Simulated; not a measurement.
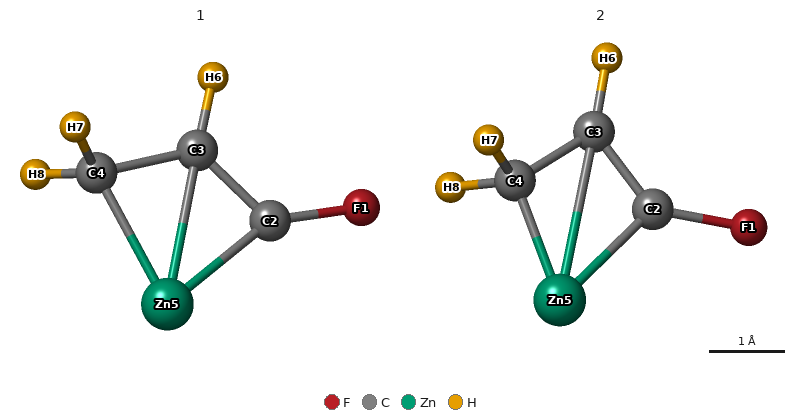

Two geometries of C₃H₃FZn (coarse preliminary run), drawn at one scale. One is the start of a relaxation, the other its converged end. Style: ball-and-stick. Shown at a tilt.

The calculation used RKS PBE-D4/def2-SVP. Settings: force threshold 0.03 eV/Å; at most 200 steps.

### Which geometry has the lower energy?

Structure 1 is the relaxed one. The start comes from a force field. The largest move after the best rigid fit is that of F1, 0.38 Å. Largest moves by element: F 0.38 Å, H 0.29 Å, C 0.29 Å, Zn 0.12 Å. Near-neighbour distances that change, for instance: C2–C4 1.975 → 2.488 Å, C4–Zn5 1.763 → 2.052 Å, C3–Zn5 2.557 → 2.321 Å, C3–C4 1.441 → 1.507 Å. Bond angles that change, for instance: C2–C3–C4 91.0° → 119.7°, C3–C4–Zn5 105.5° → 79.8°, F1–C2–Zn5 126.3° → 151.3°. The energy falls by 69.5 kcal/mol in 8 geometry steps. Largest force component: 9.6 eV/Å at the start, 0.0066 eV/Å at the end.

Time and hardware: the run behind this (8 atoms in its input) needed 6 s on 4 threads of Intel Xeon 6975P-C. The command was `dft run in.yaml --threads 4 --pin off --events-out ev --progress --plain --max-ram 10444MiB`. The host was shared, so the time is rough. The program was a development build.
